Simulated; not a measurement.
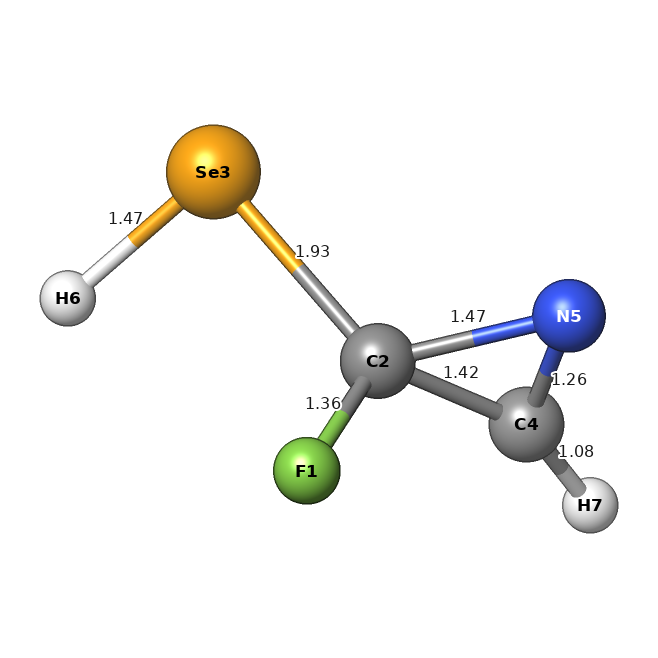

Bond lengths are marked in Å; every bond is drawn as one stick. Computed geometry: PBE0-D4/def2-TZVP optimisation.

Assign a bond order to each marked bond.

F1–C2 single; C2–Se3 single; C2–C4 single; C2–N5 single; Se3–H6 single; C4–N5 double; C4–H7 single.

Write the SMILES.

F[C@]1([SeH])C=N1

Run time: a run of the PBE0-D4/def2-TZVP relaxation behind this (7 atoms in its input) took 24 s of wall time on 4 threads of Arm Neoverse V1. The host was shared, and the program was a development build.
